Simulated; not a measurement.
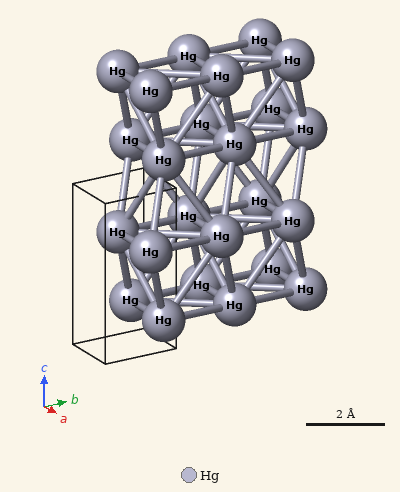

Fig. 1: The starting structure (ball-and-stick view of the cell of the calculation, repeated 2 × 3 × 2, seen slightly off an axis). An atom can appear more than once, as a periodic image.

## Geometry relaxation, with input and output: Hg

System: Hg (P6₃/mmc, 2 atoms in the cell).
Method: DFT, PBEsol, PAW with the program's default frozen-core files, scalar-relativistic, no spin polarisation.

Its volume is 0.58 times that of the source entry. It belongs to a series of runs on one base structure; here: shape and atoms relaxed at 0.58 of the volume.

## Output
```
Engine: dft, aarch64-unknown-linux-gnu
Pseudopotentials: kind: paw
Pseudopotential: Hg, paw, valence charge 20, recommended cutoff 420 eV (normal), Hg.paw
Functional definition: PBEsol
  exchange = pbesol_x
  correlation = pbesol_c
Crystal: 2 atoms, lattice volume = 27.480 Å³
Basis set: ecut = 420 eV, 537 PW (Γ), exchange–correlation on 40×40×60 points (8 copies of the dense FFT grid, shifted against one another)
Bands: 24, of which v1, the nominal top of the filled ones, is band 20 counted from 1 (19 counted from 0)
Symmetry: 24 space group operations
Space group: P63/mmc (ITA 194), of the structure as read, at distance tolerance 3.0e-5 Å
k-points: 135 of 1800
Non-local potential: Hg, projectors of the file, l = 0: 3, l = 1: 2, l = 2: 2, l = 3: 1
PAW form: soft (Blöchl's): semilocal exchange-correlation on the pseudo side does not see the compensation charge
PAW frozen core: Hg, regenerated for the run's functional, and the local potential with it (the file was generated under x = pbe(κ = 0.804, μ = 0.2195149727645171), c = pbe(β = 0.06672455060314922))
PAW one-centre angular grid: Hg, 590 points (default); XC on 64 Gauss nodes
Initial density: superposition of atomic densities (neutral atoms: chi_scale 0, normalization atom), corrected by the library's trained network
Initial wavefunctions: pseudopotential atomic-orbital guess
Functional: x = pbesol(κ = 0.804, μ = 0.12345679012345678), c = pbesol(β = 0.046)
SCF iter   1: F=—  HF=-27332.013326 eV  |F-HF|=—  |Δ(HF+E_count)|=         —  Δρ=7.75e-3  dr2=1.47e-2  ethr=1.77e-3  ⟨swp⟩=4.6  Hψ=12108  notcnv=0
preconditioner: auto → none  [metal: Δε(μ)=0.031 eV  Ē_g=15.926 eV  σ=0.080 eV  W_gap=0.10  n_scr=8 (ndim 8)  ℏωp=34.7 eV  f_vac=0.000  D(μ)=0.61/eV (n_scr^D=2)  sad-step TF]
SCF iter   2: F=—  HF=-27332.009757 eV  |F-HF|=—  |Δ(HF+E_count)|=   3.57e-3  Δρ=3.76e-3  dr2=3.44e-3  ethr=3.66e-5  ⟨swp⟩=2.3  Hψ=5867  notcnv=0
SCF iter   3: F=—  HF=-27332.008610 eV  |F-HF|=—  |Δ(HF+E_count)|=   1.15e-3  Δρ=4.48e-4  dr2=2.03e-5  ethr=8.60e-6  ⟨swp⟩=2.0  Hψ=4858  notcnv=0
SCF iter   4: F=—  HF=-27332.008638 eV  |F-HF|=—  |Δ(HF+E_count)|=   2.87e-5  Δρ=8.84e-5  dr2=1.23e-6  ethr=5.08e-8  ⟨swp⟩=2.1  Hψ=5692  notcnv=0
iter 5 did not close the SCF: its close was put off for the readings that it lacked (scf_convergence_deferred on its scf_iter line)
SCF iter   5: F=-27332.008639 eV  HF=-27332.008639 eV  |F-HF|=8.96e-9  |Δ(HF+E_count)|=   1.27e-7  Δρ=7.79e-6  dr2=1.16e-8  ethr=3.08e-9  ⟨swp⟩=2.0  Hψ=5367  notcnv=0
SCF iter   6: F=-27332.008639 eV  HF=-27332.008639 eV  |F-HF|=2.18e-11  |Δ(HF+E_count)|=   4.15e-9  Δρ=5.71e-7  dr2=5.21e-11  ethr=2.91e-11  ⟨swp⟩=1.1  Hψ=9080  notcnv=0
SCF 1 converged in 6 iterations: F = -27332.008639 eV  dr2 = 5.21e-11
  greatest PAW one-centre occupation: 1.000 electrons in one spin orbital (limit 2), on the Hg atom at site 1 (counted from 0), in its partial waves of l = 0
relax step   1: F+E_penalty+E_count = -27332.00863853 eV  Δ(F+E_penalty+E_count) = +0.000e0 eV  max|allowed force component| = 2.591e-16 eV/Å  Δτ_max = 0.0000 Å  P = +124.810 GPa  Ω = 27.480 Å³  fix = [volume]  reactions: volume +124.810 GPa  (6 SCF iters, dr2 threshold 1.00e-7 eV, accepted)
Basis set: ecut = 420 eV, 549 PW (Γ), exchange–correlation on 40×40×60 points (8 copies of the dense FFT grid, shifted against one another)
Initial density: handed on by an earlier stage of this run
Initial wavefunctions: those handed on with the density
iter 1 solved again at ethr=2.40e-6 eV; its pass at ethr=3.10e-3 eV (dr2=9.60e-4 eV) is discarded
SCF iter   1: F=—  HF=-27332.044617 eV  |F-HF|=—  |Δ(HF+E_count)|=         —  Δρ=2.97e-3  dr2=8.69e-4  ethr=2.40e-6  ⟨swp⟩=1.7  Hψ=18360  notcnv=0
preconditioner: auto → Kerker (q_TF=auto, 2.904 Å⁻¹)  [metal: Δε(μ)=0.061 eV  Ē_g=15.999 eV  σ=0.080 eV  W_gap=0.18  n_scr=10 (ndim 8)  ℏωp=34.7 eV  f_vac=0.000  D(μ)=0.43/eV (n_scr^D=2)]
SCF iter   2: F=—  HF=-27332.044607 eV  |F-HF|=—  |Δ(HF+E_count)|=   1.01e-5  Δρ=1.81e-3  dr2=3.37e-4  ethr=2.17e-6  ⟨swp⟩=1.0  Hψ=3240  notcnv=0
SCF iter   3: F=—  HF=-27332.044597 eV  |F-HF|=—  |Δ(HF+E_count)|=   1.05e-5  Δρ=1.43e-4  dr2=4.27e-6  ethr=8.42e-7  ⟨swp⟩=1.0  Hψ=3240  notcnv=0
SCF iter   4: F=—  HF=-27332.044603 eV  |F-HF|=—  |Δ(HF+E_count)|=   5.92e-6  Δρ=2.37e-5  dr2=1.31e-7  ethr=5.00e-10  ⟨swp⟩=2.7  Hψ=12277  notcnv=0
SCF iter   5: F=-27332.044602 eV  HF=-27332.044602 eV  |F-HF|=4.69e-10  |Δ(HF+E_count)|=   2.31e-8  Δρ=4.47e-6  dr2=3.49e-9  ethr=3.28e-10  ⟨swp⟩=2.1  Hψ=10357  notcnv=0
SCF 2 converged in 5 iterations: F = -27332.044602 eV  dr2 = 3.49e-9
relax step   2: F+E_penalty+E_count = -27332.04460249 eV  Δ(F+E_penalty+E_count) = -3.596e-2 eV  max|allowed force component| = 1.388e-16 eV/Å  Δτ_max = 0.0000 Å  P = +124.122 GPa  Ω = 27.480 Å³  energy of the carried Pulay correction = -3.457e-5 eV  fix = [volume]  reactions: volume +124.122 GPa  (5 SCF iters, dr2 threshold 2.00e-7 eV, accepted)
iter 1 solved again at ethr=1.17e-6 eV; its pass at ethr=3.10e-3 eV (dr2=4.68e-4 eV) is discarded
SCF iter   1: F=—  HF=-27332.050269 eV  |F-HF|=—  |Δ(HF+E_count)|=         —  Δρ=2.24e-3  dr2=4.55e-4  ethr=1.17e-6  ⟨swp⟩=1.5  Hψ=18572  notcnv=0
preconditioner: auto → Kerker (q_TF=auto, 2.904 Å⁻¹)  [metal: Δε(μ)=0.091 eV  Ē_g=16.029 eV  σ=0.080 eV  W_gap=0.27  n_scr=10 (ndim 8)  ℏωp=34.7 eV  f_vac=0.000  D(μ)=0.44/eV (n_scr^D=2)]
SCF iter   2: F=—  HF=-27332.050288 eV  |F-HF|=—  |Δ(HF+E_count)|=   1.91e-5  Δρ=1.37e-3  dr2=1.84e-4  ethr=1.14e-6  ⟨swp⟩=1.0  Hψ=3240  notcnv=0
SCF iter   3: F=—  HF=-27332.050291 eV  |F-HF|=—  |Δ(HF+E_count)|=   2.81e-6  Δρ=1.20e-4  dr2=3.39e-6  ethr=4.60e-7  ⟨swp⟩=1.0  Hψ=3240  notcnv=0
SCF iter   4: F=-27332.050290 eV  HF=-27332.050290 eV  |F-HF|=4.73e-8  |Δ(HF+E_count)|=   8.66e-7  Δρ=2.01e-5  dr2=9.52e-8  ethr=5.00e-10  ⟨swp⟩=2.5  Hψ=11600  notcnv=0
SCF 3 converged in 4 iterations: F = -27332.050290 eV  dr2 = 9.52e-8
relax step   3: F+E_penalty+E_count = -27332.05029030 eV  Δ(F+E_penalty+E_count) = -5.688e-3 eV  max|allowed force component| = 4.626e-17 eV/Å  Δτ_max = 0.0000 Å  P = +124.074 GPa  Ω = 27.480 Å³  energy of the carried Pulay correction = -6.350e-5 eV  fix = [volume]  reactions: volume +124.074 GPa  (4 SCF iters, dr2 threshold 2.00e-7 eV, accepted)
iter 1 solved again at ethr=3.35e-7 eV; its pass at ethr=3.10e-3 eV (dr2=1.34e-4 eV) is discarded
SCF iter   1: F=—  HF=-27332.050812 eV  |F-HF|=—  |Δ(HF+E_count)|=         —  Δρ=4.66e-4  dr2=1.93e-5  ethr=3.35e-7  ⟨swp⟩=2.2  Hψ=15785  notcnv=0
preconditioner: auto → Kerker (q_TF=auto, 2.904 Å⁻¹)  [metal: Δε(μ)=0.102 eV  Ē_g=16.022 eV  σ=0.080 eV  W_gap=0.30  n_scr=10 (ndim 8)  ℏωp=34.7 eV  f_vac=0.000  D(μ)=0.47/eV (n_scr^D=2)]
SCF iter   2: F=—  HF=-27332.050817 eV  |F-HF|=—  |Δ(HF+E_count)|=   4.77e-6  Δρ=2.83e-4  dr2=7.60e-6  ethr=4.84e-8  ⟨swp⟩=1.0  Hψ=3240  notcnv=0
SCF iter   3: F=-27332.050817 eV  HF=-27332.050817 eV  |F-HF|=4.62e-8  |Δ(HF+E_count)|=   3.01e-7  Δρ=2.42e-5  dr2=1.33e-7  ethr=5.00e-10  ⟨swp⟩=3.0  Hψ=12188  notcnv=0
SCF 4 converged in 3 iterations: F = -27332.050817 eV  dr2 = 1.33e-7
relax step   4: F+E_penalty+E_count = -27332.05081730 eV  Δ(F+E_penalty+E_count) = -5.270e-4 eV  max|allowed force component| = 8.327e-17 eV/Å  Δτ_max = 0.0000 Å  P = +124.003 GPa  Ω = 27.480 Å³  energy of the carried Pulay correction = -5.744e-5 eV  fix = [volume]  reactions: volume +124.003 GPa  (3 SCF iters, dr2 threshold 2.00e-7 eV, accepted)
Basis set: ecut = 420 eV, 549 PW (Γ), exchange–correlation on 36×36×60 points (8 copies of the dense FFT grid, shifted against one another)
Initial wavefunctions: pseudopotential atomic-orbital guess (no wavefunctions were taken with the density)
iter 1 solved again at ethr=6.14e-9 eV; its pass at ethr=3.10e-3 eV (dr2=2.46e-6 eV) is discarded
SCF iter   1: F=—  HF=-27332.050725 eV  |F-HF|=—  |Δ(HF+E_count)|=         —  Δρ=3.51e-4  dr2=1.59e-6  ethr=6.14e-9  ⟨swp⟩=3.1  Hψ=20988  notcnv=0
SCF iter   2: F=—  HF=-27332.050738 eV  |F-HF|=—  |Δ(HF+E_count)|=   1.27e-5  Δρ=1.81e-4  dr2=4.79e-7  ethr=3.98e-9  ⟨swp⟩=1.0  Hψ=3240  notcnv=0
SCF iter   3: F=—  HF=-27332.050741 eV  |F-HF|=—  |Δ(HF+E_count)|=   3.39e-6  Δρ=7.12e-6  dr2=4.90e-9  ethr=1.20e-9  ⟨swp⟩=2.2  Hψ=5699  notcnv=0
SCF iter   4: F=-27332.050741 eV  HF=-27332.050741 eV  |F-HF|=6.91e-11  |Δ(HF+E_count)|=   2.88e-9  Δρ=9.26e-7  dr2=2.00e-10  ethr=2.89e-12  ⟨swp⟩=4.0  Hψ=10835  notcnv=0
SCF 5 converged in 4 iterations: F = -27332.050741 eV  dr2 = 2.00e-10
relax step   5: F+E_penalty+E_count = -27332.05074120 eV  Δ(F+E_penalty+E_count) = +7.610e-5 eV  max|allowed force component| = 6.476e-17 eV/Å  Δτ_max = 0.0000 Å  P = +124.003 GPa  Ω = 27.480 Å³  fix = [volume]  reactions: volume +124.003 GPa  stress off target by 4.86e-2 GPa on what of the cell is left free  SCF on the basis re-selected at this cell (its energy is not comparable with the rows above)  (4 SCF iters)
```

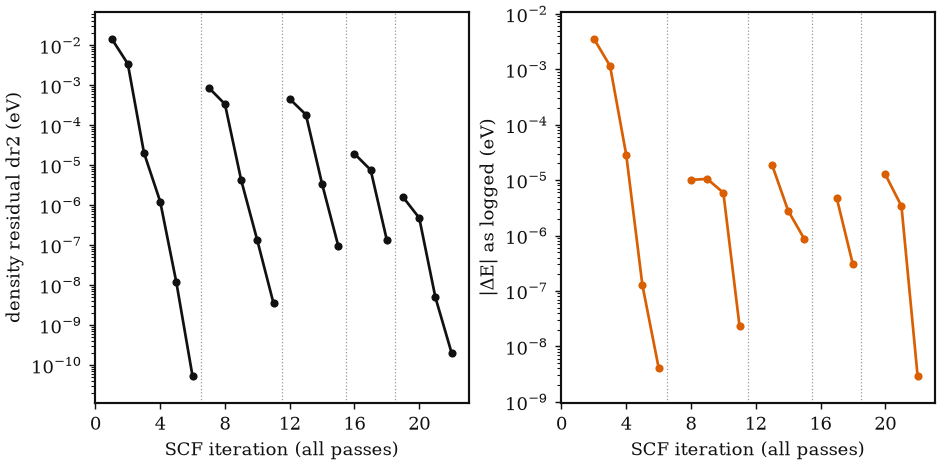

Fig. 2: Convergence of the self-consistent field: density residual dr2 and size of the energy change against the SCF iteration. The dotted lines part the SCF passes of the relaxation: geometry steps, rejected trials and re-solves on a re-selected basis. The 5 passes take 3 to 6 iterations each, 22 in all.

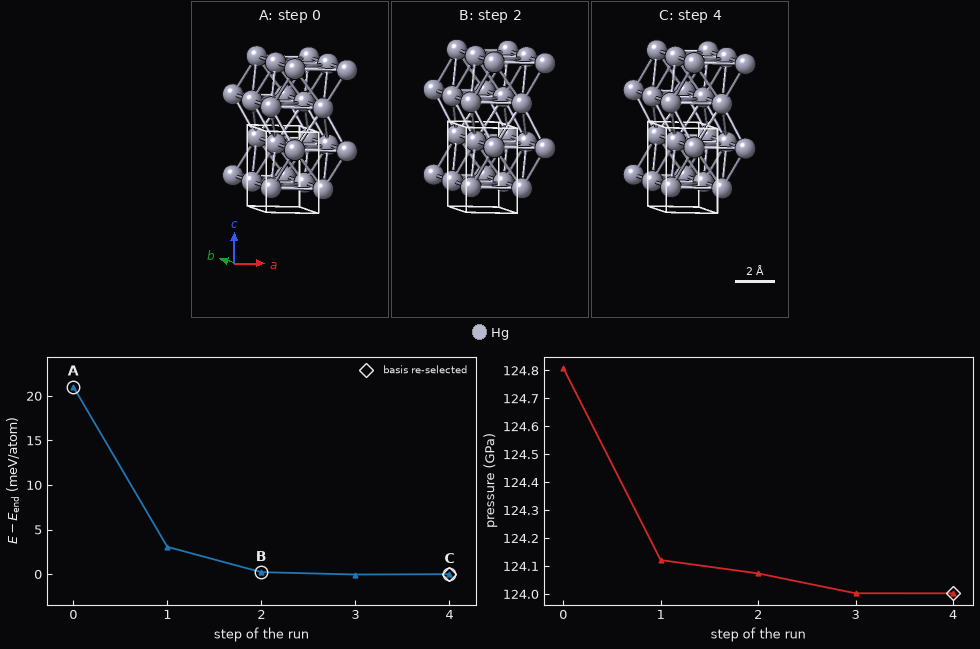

Fig. 3: Frames of the relaxation (ball-and-stick view of the cell of the calculation, repeated 2 × 3 × 2, seen slightly off an axis) above the curves, on which the letters mark them (the first geometry is step 0 here and step 1 in the log).

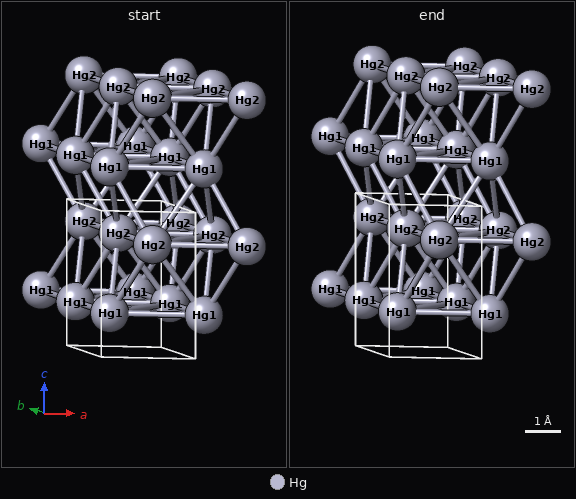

Fig. 4: Before (left) and after (right) the relaxation, at one scale (ball-and-stick view of the cell of the calculation, repeated 2 × 3 × 2, seen slightly off an axis). The energy falls by 21.1 meV per atom in 3 geometry steps. All forces vanish by symmetry, so only the cell relaxes. Pressure: 124.81 GPa at the start and 124.00 GPa at the end. No atom moves by more than 0.005 Å relative to the cell. The drawn cell changes at constant volume: a = b 2.739 → 2.681 Å (−2.1 %), c 4.230 → 4.414 Å (+4.3 %). Among the contacts that change: Hg1–Hg1 2.739 → 2.681 Å, Hg1–Hg2 2.641 → 2.696 Å. The space group stays P6_3/mmc (No. 194). A last SCF at the same geometry on a re-selected plane-wave basis shifts the energy by +0.0 meV per atom. (Atoms are counted from 1 in the order of the input.)

```
basis re-selected at this cell: Δ(F+E_penalty+E_count) = +7.610e-5 eV, ΔP = -0.000 GPa vs the last step (what re-selecting the basis moved, of the pressure what is left beyond the Pulay correction that the steps carried, after the strain that the cell walked since its last selection, with what the two solves' SCF thresholds leave and, on support functions, any second-order correction that the steps lacked; it is no measure of the basis error at this ecutwfc). The dense FFT grid was sized anew with the basis: this SCF ran on 18×18×30 points, the steps before it on 20×20×30, so part of this shift can come from that change (see relax.cell in the input reference). This SCF's stress stands 4.86e-2 GPa from its target on what of the cell is left free (relax.cell.stress_tol is 3.80e-1 GPa) and its largest allowed force component is 6.48e-17 eV/Å (relax.f_tol is 5.00e-3 eV/Å): within both
SCF converged after 4 iterations
Free energy (F): -27332.050741 eV
Harris-Foulkes:  -27332.050741 eV  (|F-HF|=6.91e-11)
Internal energy: -27332.040764 eV  (E = F + TS)
E sigma→0 (E₀):  -27332.045753 eV
Entropy (-TS):   -0.009977 eV (-4.988 meV/atom)
Fermi energy:    30.650013 eV
--- Per-component energies (eV) ---
  E_band       = -277.001783
  E_kinetic    = 1234.477372
  E_local      = -3205.204858  (includes V_loc(G=0)·N_el)
  E_nonlocal   = 149.733223
  E_hartree    = 1484.293606
  E_xc         = -449.704040
  E_vxc        = -539.211237  (∫ρ·V_xc dr)
  E_paw        = -19600.808296  (= ΣΔE_a)
  E_vpaw       = -885.385375  (= ΣTr[D̂ρ^β])
  E_aug_tail   = 0.001791  (compensation charges beyond the density's cutoff)
  E_ewald      = -6945.486865
  E_core_change = 0.657303  (= ΣΔE_core)
  E_smearing   = -0.009977  (= −TS)
  E_closure    = -0.000000  (closes the sum)
  Σ components = -27332.050741   (vs F -27332.050741, Δ=0.00e0)
--- Forces (eV/Å), atoms counted from 1 ---
  atom   1  Hg     0.00000000     0.00000000     0.00000000
  atom   2  Hg     0.00000000    -0.00000000     0.00000000
  max |Σ_I F_I| component: 1.48e-16 eV/Å
--- Stress (GPa, compression-positive) ---
      124.027072       0.000000       0.000000
        0.000000     124.027072       0.000000
        0.000000       0.000000     123.954136
  P = ⅓ Tr σ = 124.0028 GPa (1240.028 kbar)
--- Relaxed structure (4 steps of the walk, 4 accepted, 1 SCFs on fresh bases) ---
  F+E_penalty+E_count = -27332.05074120 eV   max|allowed force component| = 6.476e-17 eV/Å   (the final SCF, on the basis selected at the relaxed cell)
  cell:  # Å, volume = 27.4800 Å³
    - [2.6812780781556578, 2.8260888523305045e-11, 0.0]
    - [-1.3406390391023035, 2.322054930278987, 0.0]
    - [0.0, 0.0, 4.413702724342732]
  atoms:
    - { symbol: Hg, position: [0.33333333333333326, 0.6666666666666666, 0.25] }
    - { symbol: Hg, position: [0.6666666666666666, 0.3333333333333333, 0.7500000000000001] }
```

## Trajectory as extended XYZ (Å, eV, eV/Å), 5 frames, from step=1 to step=5
```
2
Lattice="2.7388 0.0000 0.0000 -1.3694 2.3719 0.0000 0.0000 0.0000 4.2302" Properties=species:S:1:pos:R:3:forces:R:3 step=1 energy=-27332.00864 pressure_GPa=124.81
Hg    0.0000    1.5813    1.0575    0.0000   0.0000   0.0000
Hg    1.3694    0.7906    3.1726    0.0000   0.0000   0.0000
2
Lattice="2.7037 0.0000 0.0000 -1.3519 2.3415 0.0000 0.0000 0.0000 4.3407" Properties=species:S:1:pos:R:3:forces:R:3 step=2 energy=-27332.04460 pressure_GPa=124.12
Hg    0.0000    1.5610    1.0852    0.0000   0.0000   0.0000
Hg    1.3519    0.7805    3.2555    0.0000   0.0000   0.0000
2
Lattice="2.6754 0.0000 0.0000 -1.3377 2.3170 0.0000 0.0000 0.0000 4.4330" Properties=species:S:1:pos:R:3:forces:R:3 step=3 energy=-27332.05029 pressure_GPa=124.07
Hg    0.0000    1.5447    1.1083    0.0000   0.0000   0.0000
Hg    1.3377    0.7723    3.3248    0.0000   0.0000   0.0000
2
Lattice="2.6813 0.0000 0.0000 -1.3406 2.3221 0.0000 0.0000 0.0000 4.4137" Properties=species:S:1:pos:R:3:forces:R:3 step=4 energy=-27332.05082 pressure_GPa=124.00
Hg    0.0000    1.5480    1.1034    0.0000   0.0000   0.0000
Hg    1.3406    0.7740    3.3103    0.0000   0.0000   0.0000
2
Lattice="2.6813 0.0000 0.0000 -1.3406 2.3221 0.0000 0.0000 0.0000 4.4137" Properties=species:S:1:pos:R:3:forces:R:3 step=5 energy=-27332.05074 pressure_GPa=124.00
Hg    0.0000    1.5480    1.1034    0.0000   0.0000   0.0000
Hg    1.3406    0.7740    3.3103    0.0000   0.0000   0.0000
```

The run was set up as follows.

## Input
```yaml
crystal:
  lattice:
    - [2.7388272663, 0.0, 0.0]
    - [-1.3694136332, 2.3718939892, 0.0]
    - [0.0, 0.0, 4.2301669527]
  atoms:
    - { symbol: Hg, position: [0.3333333333, 0.6666666667, 0.25] }
    - { symbol: Hg, position: [0.6666666667, 0.3333333333, 0.75] }
kpoints:
  mp_grid: { grid: [15, 15, 8] }
scf:
  occupations: { method: fermi_dirac, width: 0.08 }
hamiltonian:
  xc: pbesol
  pseudopotentials: { kind: paw }
output:
  forces: true
  stress: true
relax:
  f_tol: 0.005
  max_steps: 30
  cell: { stress_tol: 0.38, fix: [volume] }
```

Launch command:
```bash
dft run input.yaml --threads 1 --pin off --max-ram 2048MiB --backend cpu --events-out ev --progress --plain --runs-dir out
```

## Results in brief

```tsv
quantity	value
outcome	converged
space group (tolerance 0.01 Å)	P6₃/mmc (194)
electrons treated	40
free energy	−27332.0507 eV
Fermi energy	30.650 eV
pressure	124.00 GPa
final volume	27.48 Å³
largest force (length of the vector) at the end	under 0.001 eV/Å
final cell	a = 2.681 Å, b = 2.681 Å, c = 4.414 Å, α = 90.00°, β = 90.00°, γ = 120.00°
hardware	1 thread of Arm Neoverse V1, 112 GiB of memory available, shared host
wall time	18 s
peak memory	0.35 GiB
```

## Notes

Spin–orbit coupling is left out, which matters for Hg. The cell is under a pressure of 124 GPa at this level, so it is not at its equilibrium volume.
